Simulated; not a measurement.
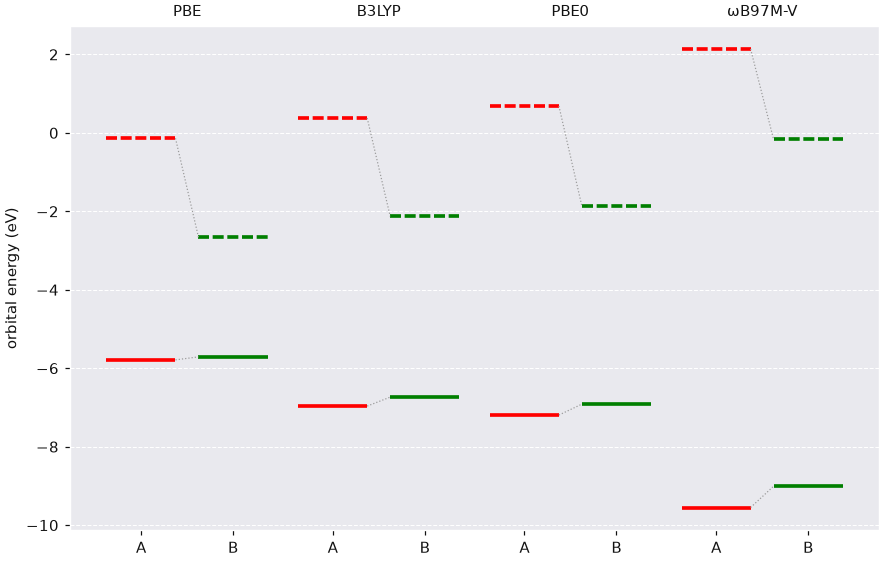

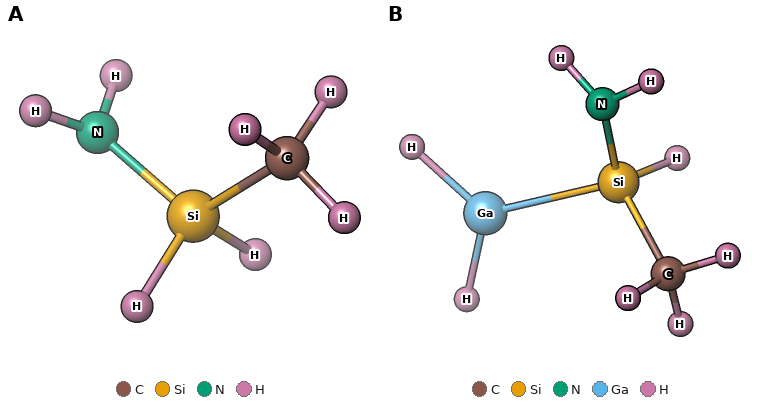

One change: A, CH₇NSi (SMILES C[SiH2]N), becomes B, CH₈GaNSi (SMILES C[Si@H](N)[GaH2]). H on Si is replaced by GaH₂. HOMO (solid) and LUMO (dashed) computed in def2-TZVPP at PBE0-D4/def2-TZVP geometries, both minima by their frequencies, gas phase. Empty levels above zero depend strongly on the basis.

**What does the change do to HOMO and LUMO?**

PBE: the HOMO rises by 0.08 eV, the LUMO falls by 2.52 eV, and the separation goes from 5.65 to 3.05 eV. B3LYP: the HOMO rises by 0.23 eV, the LUMO falls by 2.51 eV, and the separation goes from 7.34 to 4.61 eV. PBE0: the HOMO rises by 0.28 eV, the LUMO falls by 2.55 eV, and the separation goes from 7.88 to 5.05 eV. ωB97M-V: the HOMO rises by 0.54 eV, the LUMO falls by 2.31 eV, and the separation goes from 11.69 to 8.84 eV.

**Do the functionals agree on the effect?**

They agree on the direction for both levels; the HOMO shift lies between 0.08 and 0.54 eV and the LUMO shift between −2.55 and −2.31 eV, while the separations themselves differ by up to 6.0 eV between functionals.
